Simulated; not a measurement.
# As monolayer: optical mode 1 Eg against strain, fitted and tested on a withheld row

System: As monolayer, 2 As in the cell. From the study “As monolayer: modes against biaxial strain in the plane of the sheet”.

Method: DFT PBE, scalar-relativistic, plane waves, PAW; PAW set soft_1. Settings shared by all rows: cutoff 420 eV, 9×9×1 k-mesh. These are harmonic frequencies at zero temperature: anharmonic shifts, linewidths and thermal expansion are left out. The starting cell was built on a prototype and not taken from a measurement. Only the zone centre was solved, so an instability at another wavevector cannot show here. In a sheet the LO-TO splitting vanishes at the zone centre, so no such term is missing here.

Optical modes are counted from below at rest and tracked from member to member by their patterns, and modes that stay within 0.3 cm⁻¹ of each other stand once; labels, where given, are those at rest; the cell is clamped and the atoms are relaxed.

Results; the value marked ? is withheld:

```csv
strain (%),optical mode 1 Eg (cm⁻¹)
-3,245.20
-2,242.19
-1,239.01
0,235.66
1,232.14
2,228.46
3,?
4,220.61
5,216.48
```

Q: Fit the rows given and predict the optical mode 1 Eg at strain = 3 %.

**Law.** A mode that keeps its pattern shifts smoothly with strain, linearly at first; a cubic holds the slope and its change. In symbols, ω = c0 + c1 x + c2 x² + c3 x³, x in %, with optical mode 1 Eg in cm⁻¹.

**Fit.** Least squares on 8 rows gives c0 = 235.659, c1 = -3.4377, c2 = -0.08373 and c3 = 7.8547e-4.

```csv
strain (%),computed,fit,computed − fit
-3,245.20,245.197,0.003
-2,242.19,242.193,-0.003
-1,239.01,239.012,-0.002
0,235.66,235.659,0.001
1,232.14,232.138,0.002
2,228.46,228.455,0.005
4,220.61,220.619,-0.009
5,216.48,216.475,0.005
```

At zero strain the mode shifts by -3.44 cm⁻¹, or -1.46 %, for each percent of strain.

**Prediction.** At strain = 3 % the law predicts 224.614 cm⁻¹. The computed value is 224.61 cm⁻¹, within one unit of its last digit of the prediction. The row lies between fitted rows, so this is an interpolation. The miss is of the size of the rounding of the printed values.

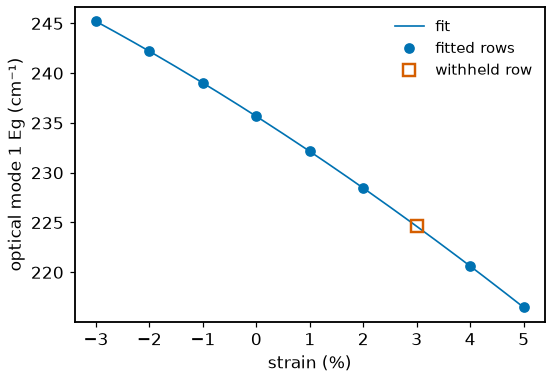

The rows, the fitted law and the withheld row.

Wall times in the study that this comes from, which may hold more runs than are used here (PBE, As, 2 atoms, k-mesh 9×9×1, cutoff 420 eV), all on 4 threads of Intel Xeon Platinum 8488C (Sapphire Rapids), shared host:

| run | runs | wall time |
| --- | --- | --- |
| cell relaxation | 2 | 2.1 to 4.9 s each |
| DFPT phonons | 9 | 11 to 16 s each |
| relaxation of atoms | 8 | 3 to 4.8 s each |

[Logs are printed without paths, hosts, clocks, repeated set-up lines and the standing remarks that a program may print on its own settings, such as how far it seeks lower states.]

[Hosts, paths, dates, database ids (printed as entryN), source tags and the programs' standing remarks are cut or masked in the printed files.]
